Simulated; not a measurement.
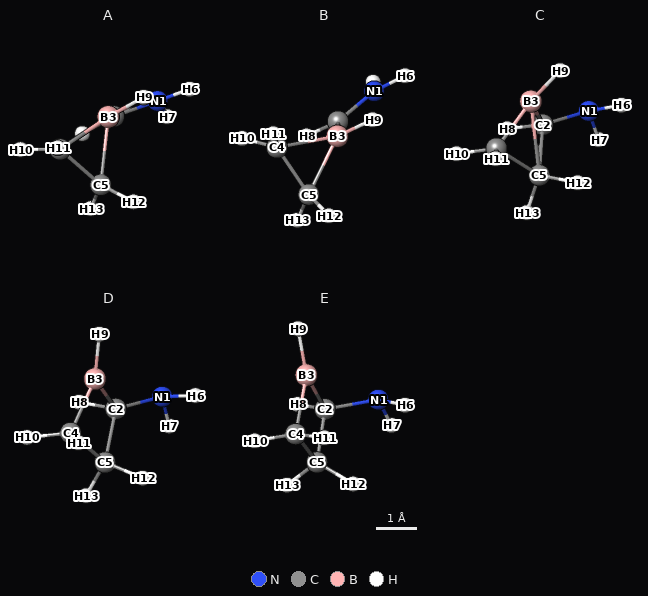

5 geometries from one relaxation of C₃H₈BN (coarse preliminary run), in shuffled order. A ball-and-stick model, seen from a free direction.

The start comes from a force field.

The calculation used RKS PBE-D4/def2-SVP. Set-up: force threshold 0.03 eV/Å; at most 200 steps.

> Order the frames from highest to lowest energy.

E, D, C, A, B. They are steps 0, 6, 13, 28, 39, at +149.0 kJ/mol, +58.8 kJ/mol, +47.7 kJ/mol, +18.4 kJ/mol relative to the last. The energy falls by 149.0 kJ/mol in 34 accepted moves (39 points after the start). The largest force component goes from 2.7 to 0.026 eV/Å. The line search rejected the trial steps at points 7, 15, 25, 31, 35 of the run, counted from 0. H9 moves most after the best rigid fit: 2.68 Å. Largest moves by element: H 2.68 Å, B 1.36 Å, C 0.97 Å, N 0.81 Å. Near-neighbour distances that change, for instance: C2–C5 1.527 → 2.663 Å, B3–C5 2.278 → 1.666 Å, C4–C5 1.560 → 1.463 Å, C2–B3 1.598 → 1.507 Å. Bonds break: C2–C5 (1.53 → 2.66 Å). Among the angles between lasting bonds that change: C2–B3–C4 85.2° → 114.2°, B3–C4–C5 89.5° → 64.0°, C2–B3–H9 139.6° → 119.6°. Among other motions, torsion angles change about B3–C4 by about 90°. Cost: 46 s on 4 threads of Arm Neoverse V1, with other jobs on the host.
